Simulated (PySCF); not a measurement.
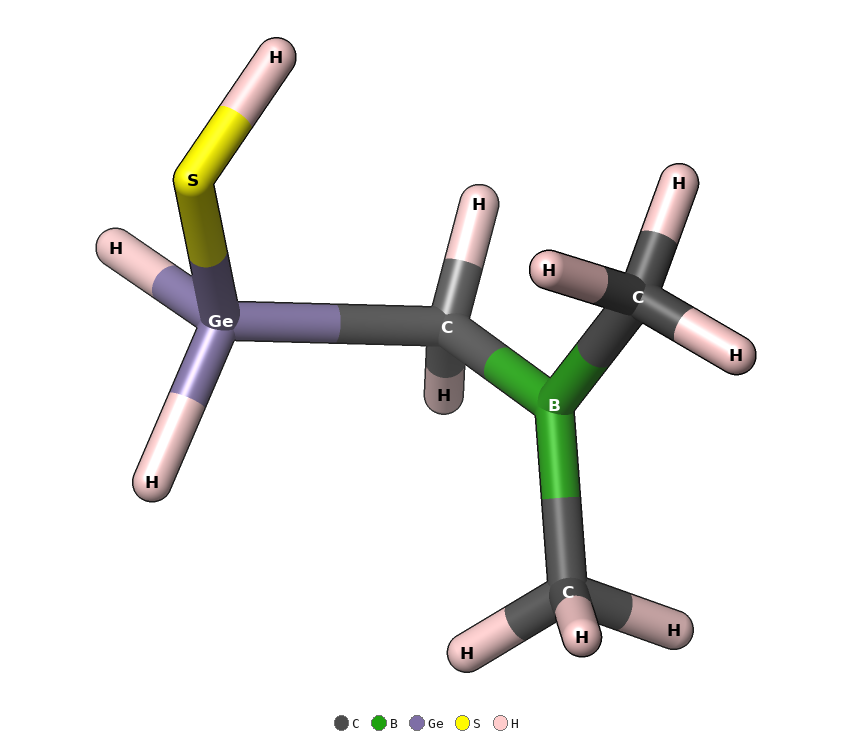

The geometry was computed by an optimisation with GFN2-xTB. No frequency run is at hand to confirm it as a minimum. Method: CAM-B3LYP/def2-SVPD, gas phase (PySCF 2.14.0). Excitations: vertical, linear response.

Computed properties:

The species is C₃H₁₁BGeS (`CB(C)[CH2][GeH2][SH]`).
- dipole moment: 1.75 D
- HOMO energy (Kohn–Sham orbital): −8.55 eV
- LUMO energy (Kohn–Sham orbital): 0.38 eV
- HOMO–LUMO gap: 8.94 eV
- mean static polarisability: 101.7 bohr³
- lowest vertical singlet excitation: 5.83 eV
- its oscillator strength: 0.017
- brightest of the 8 lowest singlets: 7.62 eV
- its oscillator strength: 0.10

The geometry is semi-empirical. Around B, Ge such bond lengths and angles can be off by a tenth of an ångström or more and by several degrees, and values that hang on the shape move with them.

The TDDFT CAM-B3LYP/def2-SVPD run behind this (17 atoms in its input) needed 2.1 min of wall time on one thread of Arm Neoverse V1, with a peak memory of 1.1 GiB. The host was shared, so the time is rough.
